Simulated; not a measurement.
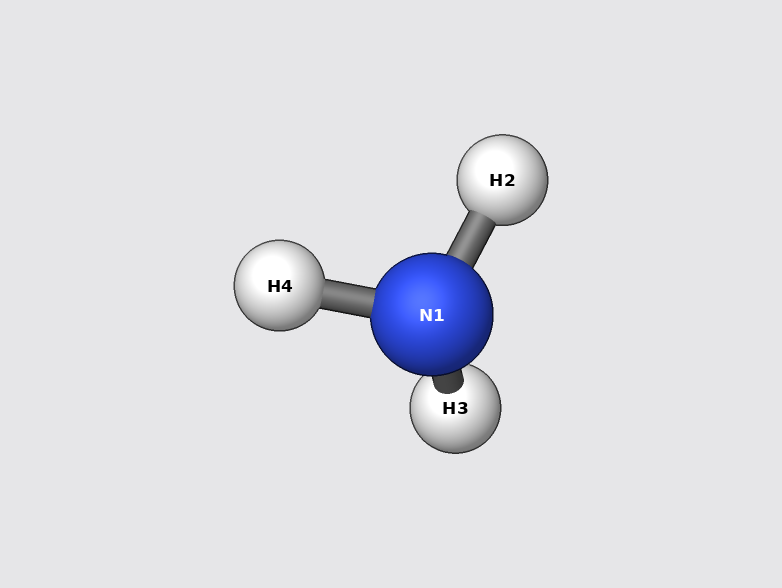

The questions are on Mulliken charges. Computed geometry: PBE0-D4/def2-TZVP optimisation. Level of theory: RKS PBE0-D4/def2-TZVP.

Give the Mulliken charges atom by atom.

| atom | value (e) |
| --- | --- |
| N1 | −0.70 |
| H2 | 0.23 |
| H3 | 0.23 |
| H4 | 0.23 |

Mulliken values depend strongly on the basis set and can even reverse the polarity of a bond.

The PBE0-D4/def2-TZVP relaxation behind this (4 atoms in its input) needed 0.55 s on 4 threads of AMD EPYC 9R45. The host was shared with other jobs. The program was a development build.
